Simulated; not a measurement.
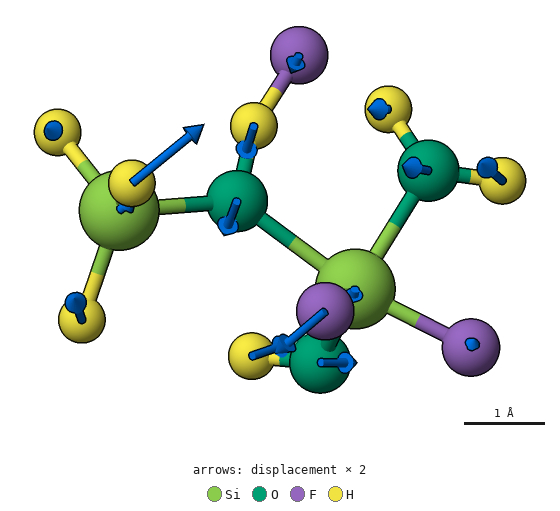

A constrained relaxation of Si2H7O3F3. The starting structure is drawn; blue arrows show the displacements, magnified 2 times. The two geometries are superimposed by the best rigid fit.

A ball-and-stick model, seen at a tilt.

The reaction that was planned forms Si1–O8, H7–F10, O2–H9 and breaks Si1–O2, H7–O8, H9–F10 (atoms numbered from 1 in input order).

Level of theory: RKS PBE0-D4/def2-SVP. Set-up: held fixed: the distance between atoms 1 (Si) and 8 (O), the distance between atoms 7 (H) and 10 (F), the distance between atoms 2 (O) and 9 (H), the distance between atoms 1 (Si) and 2 (O), the distance between atoms 7 (H) and 8 (O), the distance between atoms 9 (H) and 10 (F), counting from 1; force threshold 0.04 eV/Å; at most 150 steps.

Question: What did the optimiser do to the structure, and how much energy did it gain?

Answer: Over 11 geometry steps the energy falls by 0.253 eV. The largest force component left free by the constraints goes from 1.2 to 0.013 eV/Å. An H atom moves most after the best rigid fit: 0.60 Å. By element the largest moves are H 0.60 Å, F 0.47 Å, O 0.39 Å, Si 0.16 Å. Near-neighbour distances that change, for instance: O–Si 1.654 → 1.712 Å, O–Si 1.612 → 1.641 Å, H–Si 1.461 → 1.488 Å, F–Si 1.605 → 1.632 Å. Bond angles that change, for instance: Si–O–H 122.0° → 113.6°, Si–O–Si 130.4° → 125.1°, H–Si–H 114.1° → 110.1°. The run took about 12 s of wall time on a shared GPU.

Hardware used: one NVIDIA H100 GPU, with 4 threads of AMD EPYC 7R13. The host and GPU were shared with other jobs. The program was a development build.
